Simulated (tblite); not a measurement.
## C₄H₇ClO₂: molecular dynamics (part 1 of 2)

System: C₄H₇ClO₂ (2-(chloromethyl)-1,3-dioxolane).
Method: GFN2-xTB Langevin dynamics, gas phase (tblite 0.8.0).

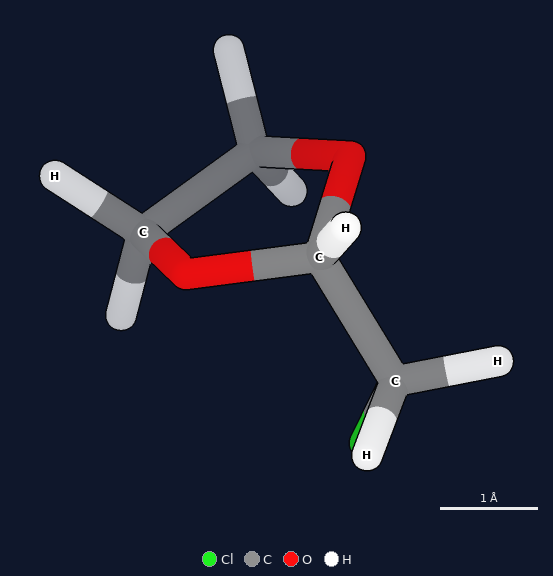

The structure as given in the input (stick view, seen at a tilt).

**Summary**

- outcome: finished
- mean temperature over the second half: 322 K
- trajectory: 41 frames kept, 1000 fs
- hardware: 1 CPU thread, shared host
- wall time: 34 s
- peak memory: 0.18 GiB

**Input**
```
{"job": {"kind": "md", "xc": "GFN2-xTB", "basis": "xTB", "temperature": 300, "steps": 2000, "every": 50}, "charge": 0, "multiplicity": 1}
Cl     1.459828     0.119724     1.766579
C      1.829383     0.145359     0.030640
C      0.568526     0.042536    -0.848849
O     -0.140335    -1.144127    -0.649957
C     -1.217911    -0.868332     0.228738
C     -1.336637     0.667574     0.227330
O     -0.319553     1.103299    -0.658749
H      2.480166    -0.703710    -0.174061
H      2.337470     1.085751    -0.178807
H      0.916046     0.066270    -1.894590
H     -1.002772    -1.257099     1.229518
H     -2.105455    -1.362539    -0.172461
H     -2.292243     1.018005    -0.168661
H     -1.177192     1.086815     1.226229
```

The first line tells a small driver script what to run in tblite; the rest is the geometry in Å.

Command:
```bash
OMP_NUM_THREADS=1 python <driver script> task.json out
```

**Output**
```
t/fs     T/K      E/eV
    0.0   232.4   -675.19986
   25.0   155.0   -674.86656
   50.0   193.6   -674.89148
   75.0   301.4   -674.90197
  100.0   290.1   -674.96097
  125.0   227.8   -674.70992
  150.0   369.0   -674.83591
  175.0   320.6   -674.80360
  200.0   250.3   -674.79653
  225.0   296.0   -674.84320
  250.0   320.1   -674.85192
  275.0   246.9   -674.79925
  300.0   217.1   -674.85048
  325.0   255.6   -674.87108
  350.0   220.0   -674.86445
  375.0   252.7   -674.89968
  400.0   248.5   -674.81376
  425.0   364.5   -675.00271
  450.0   287.7   -674.75513
  475.0   225.7   -674.53390
  500.0   338.9   -674.62966
  525.0   432.6   -674.93596
  550.0   451.3   -674.84821
  575.0   283.2   -674.61142
  600.0   339.1   -674.52198
  625.0   322.6   -674.42610
  650.0   415.0   -674.60729
  675.0   372.4   -674.62516
  700.0   222.6   -674.30431
  725.0   365.0   -674.46962
  750.0   443.0   -674.55942
  775.0   303.1   -674.51379
  800.0   279.4   -674.66556
  825.0   265.0   -674.72656
  850.0   261.5   -674.74326
  875.0   321.7   -674.71433
  900.0   274.4   -674.53499
  925.0   278.5   -674.55439
  950.0   271.3   -674.78661
  975.0   260.6   -674.76944
 1000.0   257.7   -674.77946
```

**Trajectory as extended XYZ (Å, eV, eV/Å), 33 of the 41 frames kept, from step=0 to step=40**
```
14
Properties=species:S:1:pos:R:3:forces:R:3 step=0 time_fs=0.0 energy=-675.19986 temperature=232.4
Cl    1.4598    0.1197    1.7666    0.0005   0.0004  -0.0019
C     1.8294    0.1454    0.0306   -0.0024   0.0018  -0.0017
C     0.5685    0.0425   -0.8488   -0.0009  -0.0011   0.0005
O    -0.1403   -1.1441   -0.6500   -0.0007  -0.0018   0.0009
C    -1.2179   -0.8683    0.2287    0.0007  -0.0004   0.0033
C    -1.3366    0.6676    0.2273   -0.0018  -0.0021  -0.0001
O    -0.3196    1.1033   -0.6587   -0.0006  -0.0042   0.0036
H     2.4802   -0.7037   -0.1741    0.0029   0.0002  -0.0006
H     2.3375    1.0858   -0.1788    0.0035   0.0007   0.0022
H     0.9160    0.0663   -1.8946    0.0009   0.0012   0.0013
H    -1.0028   -1.2571    1.2295    0.0006   0.0021  -0.0063
H    -2.1055   -1.3625   -0.1725   -0.0021   0.0013   0.0025
H    -2.2922    1.0180   -0.1687    0.0018   0.0031   0.0022
H    -1.1772    1.0868    1.2262   -0.0026  -0.0013  -0.0059
14
Properties=species:S:1:pos:R:3:forces:R:3 step=1 time_fs=25.0 energy=-674.86656 temperature=155.0
Cl    1.4498    0.1294    1.7775   -0.1787  -0.3345   0.0476
C     1.7865    0.1140    0.0393    0.8487  -0.3564  -0.4292
C     0.5105    0.0737   -0.8599    0.4058   0.9368   0.3757
O    -0.0923   -1.1441   -0.6133   -1.1494   0.1908   0.2475
C    -1.2705   -0.8968    0.1808    0.1887   0.0094  -0.7399
C    -1.3811    0.6560    0.2996    0.6967  -0.4462  -0.3566
O    -0.4252    1.1340   -0.6813   -0.1189  -1.2348   0.5271
H     2.3305   -0.8330   -0.2587   -0.4707   0.8095   0.6391
H     2.4930    0.9516   -0.0437   -0.4969  -0.0389  -0.6369
H     0.8576    0.0842   -1.9056   -0.0139   0.2044   0.0518
H    -1.1368   -1.3218    1.1485    0.2244  -0.4012   0.9159
H    -2.0730   -1.4791   -0.3143    0.0109   0.7987   0.0709
H    -2.3906    1.0198    0.0994    0.2471   0.1087  -0.2998
H    -1.0591    1.0042    1.3035   -0.1937  -0.2464  -0.4132
14
Properties=species:S:1:pos:R:3:forces:R:3 step=2 time_fs=50.0 energy=-674.89148 temperature=193.6
Cl    1.3791    0.1405    1.7646    0.2199  -0.2243  -0.0293
C     1.7174    0.2427    0.0172    1.4594  -0.1085   0.6606
C     0.4646    0.0957   -0.7968    0.2021   0.4818  -1.0976
O    -0.1972   -1.0997   -0.7127   -0.2109  -1.1946   0.6732
C    -1.3254   -0.9457    0.1728   -0.0873  -0.9732  -1.2156
C    -1.4085    0.5661    0.3582   -0.4938  -0.0258  -0.5481
O    -0.4614    1.0757   -0.5750   -0.9272   1.0768   0.2156
H     2.3865   -0.5821   -0.3170   -0.2004   0.4045   0.6214
H     2.2483    1.2192   -0.1090   -0.6425  -0.6959  -0.1947
H     0.8395    0.2037   -1.8249   -0.1438   0.0171  -0.4487
H    -1.2140   -1.5700    1.0582    0.2482   0.2576   0.2165
H    -2.1927   -1.3776   -0.4176    0.6432   0.5698   0.6244
H    -2.4156    0.8323    0.0060    0.2786   0.6279   0.3952
H    -1.1464    0.9508    1.3443   -0.3453  -0.2131   0.1272
14
Properties=species:S:1:pos:R:3:forces:R:3 step=4 time_fs=100.0 energy=-674.96097 temperature=290.1
Cl    1.4404    0.1717    1.7224   -0.3256   0.2605   0.5425
C     1.7040    0.3665    0.0105   -0.5405  -0.7891  -1.0151
C     0.3856    0.2444   -0.8423   -0.2895  -0.2676   1.0063
O    -0.1418   -1.0591   -0.7951    0.7889   0.1393  -1.1888
C    -1.2359   -1.1208    0.0574    0.3458   0.0957   1.3171
C    -1.5583    0.3577    0.4301    0.2863  -0.8618  -1.1463
O    -0.5850    1.0874   -0.3019   -0.3356   0.6147  -0.1637
H     2.3495   -0.4576   -0.2255    0.3828  -0.4716  -0.5260
H     2.2037    1.2813   -0.2168    0.1514   0.7801   0.0934
H     0.5470    0.5019   -1.9107    0.2924   0.0482   0.4588
H    -0.8925   -1.7310    0.9124   -0.3698   0.3367   0.2872
H    -2.0383   -1.6625   -0.4007   -0.5859  -0.0930  -0.5486
H    -2.5502    0.6834    0.1015    0.0740  -0.0771  -0.0357
H    -1.4473    0.5054    1.4783    0.1253   0.2850   0.9188
14
Properties=species:S:1:pos:R:3:forces:R:3 step=5 time_fs=125.0 energy=-674.70992 temperature=227.8
Cl    1.4596    0.1162    1.7039    0.3731   0.2189  -0.4063
C     1.6945    0.3575   -0.0794    1.5469   0.5966   1.8756
C     0.4087    0.2746   -0.7293   -2.3561  -0.2028  -2.4807
O    -0.0741   -1.0531   -0.8201    0.1975   0.2008  -0.1505
C    -1.1065   -1.2276    0.1220    0.5690   0.5373   0.1932
C    -1.5458    0.2086    0.4803    0.6633   0.0575  -0.7267
O    -0.6533    1.0784   -0.2718    0.3472  -1.0106   1.1442
H     2.3305   -0.4309   -0.4317    0.3116  -0.5375  -0.0736
H     2.1866    1.3111   -0.3013   -0.1355   0.0124   0.5164
H     0.6032    0.5663   -1.7942   -0.1743   0.0926   0.1629
H    -0.7450   -1.9052    0.8875    0.0771   0.3070   0.7426
H    -1.9217   -1.7087   -0.3551   -0.8236  -0.6691  -0.6791
H    -2.4754    0.3723   -0.0017   -1.2780   0.2594  -0.3017
H    -1.6777    0.4319    1.5336    0.6818   0.1375   0.1839
14
Properties=species:S:1:pos:R:3:forces:R:3 step=6 time_fs=150.0 energy=-674.83591 temperature=369.0
Cl    1.4822    0.0637    1.6894    0.0376  -0.4648   0.4162
C     1.6905    0.3787   -0.0138   -0.4654   1.9941  -0.5872
C     0.3452    0.2847   -0.8068    0.3667  -0.7503   0.2394
O    -0.0444   -1.0746   -0.9519   -1.0701   0.9843   0.4168
C    -0.9830   -1.2848    0.1217   -0.2018  -0.9166  -0.8028
C    -1.5495    0.0605    0.4997    0.0191   1.4776   0.9421
O    -0.6573    0.9970   -0.1368    0.0365  -0.4800   0.1442
H     2.4894   -0.1867   -0.4582    0.1007  -0.5097  -0.0117
H     1.9618    1.4613   -0.0322    0.0133  -0.5474  -0.2090
H     0.4792    0.7030   -1.8267    0.1090  -0.0647   0.3934
H    -0.3909   -1.6698    0.9383   -0.0502  -0.3755   0.5090
H    -1.7757   -2.0073   -0.1631    0.5976   0.2798  -0.1374
H    -2.5449    0.4295    0.1770    0.2521  -0.9306  -0.0974
H    -1.5478    0.1317    1.6424    0.2551   0.3039  -1.2155
14
Properties=species:S:1:pos:R:3:forces:R:3 step=8 time_fs=200.0 energy=-674.79653 temperature=250.3
Cl    1.5809   -0.1205    1.6673    0.2582   0.2166  -0.3994
C     1.6414    0.4811   -0.0334    0.9480  -0.4704   0.4846
C     0.3291    0.2059   -0.7529    0.5162   3.4913   0.7152
O     0.0472   -1.0310   -1.0397   -0.9762  -2.7939   0.4253
C    -0.7154   -1.4982    0.0691   -0.5412  -0.0397  -0.2853
C    -1.4445   -0.2216    0.5542   -0.7515  -0.1973   0.4975
O    -0.7319    0.8428   -0.0117    0.3696  -0.6416  -0.7656
H     2.4635   -0.0307   -0.5666   -0.2996   0.0314   0.3636
H     1.8755    1.5418    0.0192   -0.2288   0.0391   0.0265
H     0.4093    0.6829   -1.6958    0.2086   1.2437  -1.3476
H    -0.0694   -1.9183    0.8313    0.0423  -0.1513   0.1959
H    -1.3716   -2.2390   -0.3659   -0.3206  -0.3407   0.2516
H    -2.5174   -0.1798    0.2923    0.3092  -0.0875  -0.6142
H    -1.4735   -0.0784    1.6308    0.4658  -0.2996   0.4519
14
Properties=species:S:1:pos:R:3:forces:R:3 step=9 time_fs=225.0 energy=-674.84320 temperature=296.0
Cl    1.6656   -0.2152    1.5915   -0.0313  -0.4392   0.5088
C     1.6675    0.5140   -0.0034   -0.4957  -0.7107  -0.1342
C     0.3281    0.2741   -0.7779   -0.3397  -0.5640   0.8976
O     0.0725   -1.0949   -1.0839    0.3735   0.7340   0.3773
C    -0.7481   -1.6552   -0.0347    1.6602   1.0762  -0.2498
C    -1.3834   -0.4229    0.5809   -1.0307   1.2422  -1.4975
O    -0.8225    0.7463   -0.1100    0.3988  -1.4462   0.2026
H     2.4675    0.0619   -0.5754    0.1683  -0.1994  -0.1666
H     1.9111    1.5359    0.2045   -0.2894   0.7520  -0.3508
H     0.4596    0.8227   -1.6929   -0.1537   0.2408  -0.7303
H    -0.1044   -2.2654    0.6107   -0.0945   0.3388   0.3239
H    -1.4159   -2.2988   -0.5251   -1.1386  -0.7815  -0.6116
H    -2.4720   -0.3621    0.4371    0.0449  -0.1626  -0.5818
H    -1.3059   -0.2570    1.6031    0.9279  -0.0803   2.0125
14
Properties=species:S:1:pos:R:3:forces:R:3 step=10 time_fs=250.0 energy=-674.85192 temperature=320.1
Cl    1.7059   -0.3744    1.5488   -0.0654  -0.2182  -0.3492
C     1.5824    0.4916   -0.0303    0.1319   0.7305   1.5994
C     0.2868    0.2582   -0.7827    0.5402  -0.8509  -0.7217
O     0.1873   -1.1795   -1.0795    0.1191   2.2777   0.2482
C    -0.7319   -1.6534   -0.1553   -0.4891  -1.8153   1.0095
C    -1.3994   -0.4734    0.5668   -0.8646   0.6700  -0.6938
O    -0.8727    0.6380   -0.1599   -0.2619   0.1706   0.3239
H     2.4071    0.1951   -0.6427    0.4807  -0.2681  -0.2591
H     1.7072    1.5273    0.3282   -0.2193  -0.1237  -0.6386
H     0.4231    0.8845   -1.7053   -0.4002  -0.6832   0.2385
H    -0.2754   -2.2915    0.6479    0.1495   0.2835  -0.6233
H    -1.3864   -2.3198   -0.7378   -0.3635   0.2735   0.3017
H    -2.5127   -0.3874    0.5068    0.6353  -0.3159  -0.4322
H    -1.2074   -0.3973    1.6380    0.6074  -0.1305  -0.0032
14
Properties=species:S:1:pos:R:3:forces:R:3 step=11 time_fs=275.0 energy=-674.79925 temperature=246.9
Cl    1.7331   -0.4699    1.4512   -0.1962   0.3151  -0.1182
C     1.5128    0.5670   -0.0093    2.0303  -0.2202   0.4599
C     0.2745    0.2117   -0.7747   -0.5716  -0.0560  -1.1962
O     0.1352   -1.1800   -1.0350    2.6649   1.3487  -2.1200
C    -0.7273   -1.7552   -0.1957   -2.2769  -1.1008   0.9446
C    -1.4083   -0.5499    0.5115   -1.2843  -0.8649   0.0333
O    -0.9159    0.5712   -0.1583    0.1375   0.4771   0.4978
H     2.4806    0.3791   -0.5711   -1.2437   0.2175   0.2120
H     1.4951    1.6170    0.3044   -0.1246  -0.2515   0.0562
H     0.3411    0.8230   -1.7447   -0.1451  -0.8901   0.7304
H    -0.2809   -2.3766    0.5936    0.2480  -0.1799  -0.2724
H    -1.4046   -2.4044   -0.8549    0.3788   0.6954   1.0434
H    -2.4928   -0.5518    0.3750   -0.1492   0.0239  -0.1568
H    -1.2663   -0.6171    1.5982    0.5322   0.4859  -0.1140
14
Properties=species:S:1:pos:R:3:forces:R:3 step=12 time_fs=300.0 energy=-674.85048 temperature=217.1
Cl    1.7488   -0.5171    1.3633   -0.0080  -0.2197   0.3895
C     1.5013    0.5985    0.0197    0.3603  -0.6091  -0.2116
C     0.2671    0.1206   -0.8351    0.1432   2.0843   0.1470
O     0.1578   -1.2056   -1.0802   -0.4651  -0.7977   0.7004
C    -0.7723   -1.8019   -0.1152   -0.2320   1.4224  -1.6208
C    -1.4825   -0.5540    0.5110   -0.3712  -0.7779  -0.3495
O    -0.9238    0.5759   -0.1292    0.9732  -0.8771  -0.4174
H     2.5232    0.6722   -0.4307   -1.1323  -0.0941  -0.2846
H     1.2060    1.5428    0.4392    0.0036   0.5126   0.1687
H     0.3505    0.7230   -1.8042   -0.3059  -0.7236   0.7993
H    -0.2667   -2.3845    0.6176    0.4965  -0.4605   0.4349
H    -1.4241   -2.4115   -0.7663    0.0684   0.0928   0.5552
H    -2.5601   -0.5788    0.2580    0.3213   0.0978   0.2067
H    -1.3690   -0.5732    1.6152    0.1479   0.3498  -0.5178
14
Properties=species:S:1:pos:R:3:forces:R:3 step=14 time_fs=350.0 energy=-674.86445 temperature=220.0
Cl    1.8502   -0.6493    1.2807    0.3824   0.1163  -0.1675
C     1.5652    0.5457   -0.0132   -1.5728   1.0121   1.6810
C     0.2167    0.1686   -0.7445    0.7635  -0.6307   0.0635
O     0.2028   -1.2370   -0.9638   -0.3484   0.3265   0.1395
C    -0.6956   -1.8020   -0.0105    0.5205   0.2700   0.5593
C    -1.4909   -0.6074    0.5418   -0.6965  -0.2030  -0.0818
O    -0.9967    0.4817   -0.1730    0.2796   1.1606   0.1855
H     2.3536    0.5657   -0.7309    0.5475  -0.2598  -0.2584
H     1.5260    1.5362    0.5633   -0.1950  -1.0918  -1.0521
H     0.2491    0.7111   -1.6830    0.0646   0.0319  -0.5901
H    -0.1110   -2.3084    0.8030   -0.5818   0.1134  -0.7309
H    -1.4071   -2.4322   -0.5125    0.1372  -0.7547  -0.3063
H    -2.5812   -0.6625    0.2982    0.6544  -0.0767   0.2828
H    -1.3606   -0.4660    1.6115    0.0450  -0.0143   0.2755
14
Properties=species:S:1:pos:R:3:forces:R:3 step=15 time_fs=375.0 energy=-674.89968 temperature=252.7
Cl    1.8927   -0.6941    1.2745    0.1077   0.3095  -0.5984
C     1.5083    0.4638   -0.0460    0.2652   1.5300   0.7481
C     0.2202    0.1029   -0.8118    0.9741  -0.5756   1.4064
O     0.1881   -1.2928   -0.9701   -0.0590   0.5504  -0.8408
C    -0.6755   -1.8224   -0.0233   -0.8007  -0.3501   0.5462
C    -1.4037   -0.5983    0.6001    1.4171   0.3339   0.1996
O    -0.8731    0.5614   -0.0977   -0.9809  -1.4648   0.2039
H     2.3385    0.5971   -0.7546   -0.0313  -0.4077   0.4886
H     1.3339    1.4435    0.4979    0.1965  -0.8657  -0.6638
H     0.2528    0.5884   -1.7550   -0.0052   0.4617  -1.1516
H    -0.0927   -2.3863    0.7507   -0.5974   0.1860  -0.5594
H    -1.4106   -2.4652   -0.5667    0.5018   0.1026   0.5050
H    -2.4564   -0.6479    0.4761   -0.9297   0.1353  -0.2009
H    -1.1571   -0.5103    1.6663   -0.0580   0.0544  -0.0829
14
Properties=species:S:1:pos:R:3:forces:R:3 step=16 time_fs=400.0 energy=-674.81376 temperature=248.5
Cl    1.9479   -0.6836    1.2469    0.1278  -0.1794   0.9786
C     1.6162    0.5001    0.0189    1.7659  -2.9224  -2.4612
C     0.3671    0.0657   -0.7658   -0.6843   0.0478   1.1940
O     0.1522   -1.2756   -1.0048    0.2411  -0.5253  -0.1087
C    -0.7360   -1.8090   -0.0185    0.1877  -0.9966  -0.3363
C    -1.3486   -0.6126    0.7008    1.0377   0.9865  -0.7746
O    -0.7296    0.4970   -0.0320   -1.6548   0.2841   0.8352
H     2.5046    0.3899   -0.6794   -0.7500   0.4679   0.5681
H     1.5083    1.4654    0.3541   -0.2360   1.9160   0.9809
H     0.3974    0.6034   -1.6922   -0.1320   0.3896  -0.9294
H    -0.1311   -2.4312    0.6630   -0.3166   0.0147  -0.0875
H    -1.4713   -2.4585   -0.5723    0.5490   0.6253   0.5303
H    -2.4227   -0.5215    0.5733   -0.0764   0.0393  -0.0102
H    -1.0717   -0.5284    1.7663   -0.0591  -0.1474  -0.3793
14
Properties=species:S:1:pos:R:3:forces:R:3 step=18 time_fs=450.0 energy=-674.75513 temperature=287.7
Cl    2.1042   -0.7046    1.3490   -0.1871   0.5908  -0.4697
C     1.7067    0.4325   -0.0033   -0.5927   1.4833   1.8139
C     0.3221    0.2321   -0.6256    1.4468   0.6272  -0.8604
O     0.2299   -1.0984   -1.0583   -0.7664   0.4416  -0.2585
C    -0.5745   -1.7379   -0.1130   -0.1536  -1.7323   0.5885
C    -1.1027   -0.6647    0.8164   -0.2560  -0.4757   1.0729
O    -0.7213    0.5304    0.2560    0.6355   1.0785  -1.4539
H     2.4624    0.3294   -0.7248    0.9194  -0.3139  -0.8852
H     1.6870    1.5104    0.3513    0.3271  -1.1688   0.1331
H     0.4452    0.9745   -1.5214   -1.1238  -1.0868   1.0058
H    -0.0294   -2.5044    0.4617    0.5147   0.2956  -0.0068
H    -1.3692   -2.3466   -0.5473   -0.2895   0.4013  -0.6905
H    -2.1783   -0.6634    0.9143   -0.4996  -0.0687  -0.0267
H    -0.6711   -0.7609    1.8232    0.0251  -0.0723   0.0375
14
Properties=species:S:1:pos:R:3:forces:R:3 step=19 time_fs=475.0 energy=-674.53390 temperature=225.7
Cl    2.1627   -0.7246    1.3814    0.1908   0.4067   0.2030
C     1.8255    0.4910    0.1290   -0.9189  -0.2212  -0.1422
C     0.3957    0.2708   -0.5147    1.9449   0.3837  -1.9708
O     0.1229   -0.9934   -1.0987    1.3986  -0.0447  -0.5071
C    -0.5224   -1.7699   -0.1426   -1.0397  -1.8821   0.2772
C    -1.0112   -0.7446    0.8762    0.3256   0.3794   0.2462
O    -0.6838    0.4745    0.2541   -0.7077   1.9004   0.7567
H     2.5391    0.2954   -0.6787    0.0294   0.2584   0.2823
H     1.8358    1.5703    0.4729    0.2363  -1.3979   0.0109
H     0.6158    1.0392   -1.3656   -1.6118  -0.9375   0.7567
H     0.0653   -2.6530    0.2612    0.1057   1.3115  -0.0854
H    -1.4016   -2.3030   -0.5747    0.2969   0.5677  -0.3234
H    -2.0657   -0.6717    1.0715   -0.5577  -0.3833  -0.0878
H    -0.4894   -0.7843    1.8179    0.3076  -0.3413   0.5837
14
Properties=species:S:1:pos:R:3:forces:R:3 step=20 time_fs=500.0 energy=-674.62966 temperature=338.9
Cl    2.1625   -0.7760    1.4138   -0.1268  -0.1174  -0.5841
C     1.7724    0.4253    0.1462    0.4965   0.8498  -0.1635
C     0.3747    0.3202   -0.5682    1.2754  -0.6030   1.4523
O     0.2307   -0.9575   -1.1028   -1.0790  -0.1397   0.6423
C    -0.5338   -1.7341   -0.1597   -0.3408  -1.0834  -0.2886
C    -1.1044   -0.7497    0.8898    0.9718   0.8731  -0.0393
O    -0.6243    0.5494    0.4412   -0.1142  -0.6357  -1.5519
H     2.6297    0.5140   -0.5923   -0.9949  -0.3629   0.8640
H     1.6727    1.3356    0.7345    0.3258   0.3671  -0.1505
H     0.4867    1.1056   -1.3588   -0.9155  -0.5319   0.4647
H     0.0249   -2.6139    0.2798    0.1972   1.2852  -0.0712
H    -1.3077   -2.2822   -0.7205   -0.2227   0.5718  -0.1587
H    -2.2168   -0.7015    1.0337    1.0447  -0.1316  -0.3908
H    -0.5761   -0.8818    1.8494   -0.5174  -0.3414  -0.0245
```

Hardware: one thread of Intel Xeon at 2.5 GHz. The machine was shared with other jobs.
